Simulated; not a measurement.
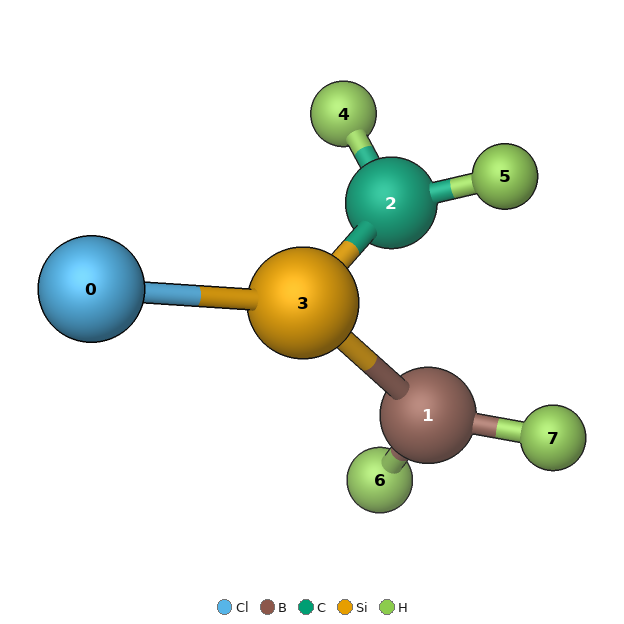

The structure as it stands in the input. Atoms are numbered from 0, in the order of the input.

Input file:

```yaml
crystal:
  periodic: [false, false, false]
  atoms:
    - {symbol: Cl, position_ang: [-2.733800, 1.438848, -0.753660]}
    - {symbol: B, position_ang: [0.189939, -1.069761, -0.277976]}
    - {symbol: C, position_ang: [0.375174, 0.767839, 0.369519]}
    - {symbol: Si, position_ang: [-1.041430, 0.387838, 0.000105]}
    - {symbol: H, position_ang: [0.885109, 1.659799, 0.012559]}
    - {symbol: H, position_ang: [0.704558, 0.490274, 1.375624]}
    - {symbol: H, position_ang: [0.517936, -1.391505, -1.332205]}
    - {symbol: H, position_ang: [0.575497, -1.785233, 0.535624]}
basis:
  gaussian: {orbitals: def2-SVP}
hamiltonian: {xc: pbe, dispersion: d4}
relax: {f_tol: 0.03, max_steps: 250}
```

It was started with:

```sh
dft run in.yaml --threads 2 --pin off --events-out ev --progress --plain --max-ram 4352MiB
```

Result (its end):

```
mean field -22158.69551238 eV, -814.3170403767 hartree, gradient 2.4e-5 eV, S^2 0.000000; 1 other end points of the search recorded, 0 dependent functions left out
the calculation of the forces begins
reference -22158.69554612 eV, -814.3170416165 hartree; 23, 23 occupied and 61, 61 virtual orbitals, 935 factors
Total energy: -22158.88885227 eV, -814.3241454867 hartree
Atom 0 at    -2.276292     0.921037    -1.220348 Å, force     0.001384    -0.001649     0.007388 eV/Å
Atom 1 at     0.500799    -0.863077    -0.283692 Å, force    -0.000723    -0.000893    -0.019555 eV/Å
Atom 2 at     0.328064     0.471129     0.470947 Å, force    -0.006866     0.022797     0.003940 eV/Å
Atom 3 at    -1.540083     0.900214     0.768102 Å, force    -0.001358     0.000920    -0.006551 eV/Å
Atom 4 at     0.624313     1.360476    -0.135483 Å, force     0.001517    -0.007673    -0.000416 eV/Å
Atom 5 at     0.759090     0.514445     1.492603 Å, force     0.002429    -0.003485     0.007716 eV/Å
Atom 6 at     0.467352    -0.899113    -1.498193 Å, force     0.002226    -0.001940     0.000952 eV/Å
Atom 7 at     0.609740    -1.907013     0.335654 Å, force     0.001390    -0.008076     0.006527 eV/Å
Dipole moment:     0.127884     0.187580     0.234754 e Å
```

Cost: the calculation behind this (8 atoms in its input) took 50 s on 2 threads of Arm Neoverse V1. The host was shared, and the program was a development build.
